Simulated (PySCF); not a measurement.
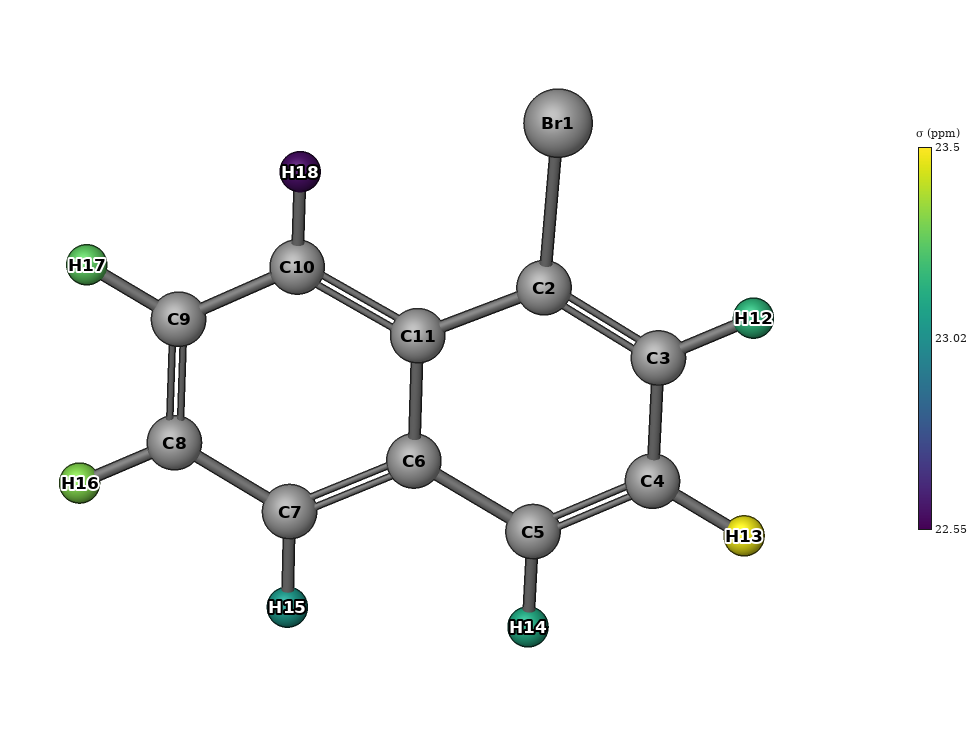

Atoms are coloured by their isotropic NMR shieldings (H only, the others grey). The computed structure is the end point of a PBE0-D3(BJ)/def2-SVP optimisation. No frequency run is at hand to confirm it as a minimum. Level of theory: GIAO PBE0/pcSseg-1 NMR shielding, non-relativistic, IEF-PCM chloroform (PySCF 2.14.0).

> Which H atom is the most shielded (lowest chemical shift)?

H13 (23.47 ppm).

> Which H atom is the least shielded (highest chemical shift)?

H18 (22.59 ppm).

> How wide is the range of H shifts?

0.88 ppm.

Give the isotropic NMR shieldings of the H atoms atom by atom.

| atom | σ (ppm) |
| --- | --- |
| H12 | 23.17 |
| H13 | 23.47 |
| H14 | 23.13 |
| H15 | 23.06 |
| H16 | 23.32 |
| H17 | 23.26 |
| H18 | 22.59 |

Cost: the PBE0/pcSseg-1 NMR shielding run behind this (18 atoms in its input) needed 2.2 min on one thread (processor not recorded).
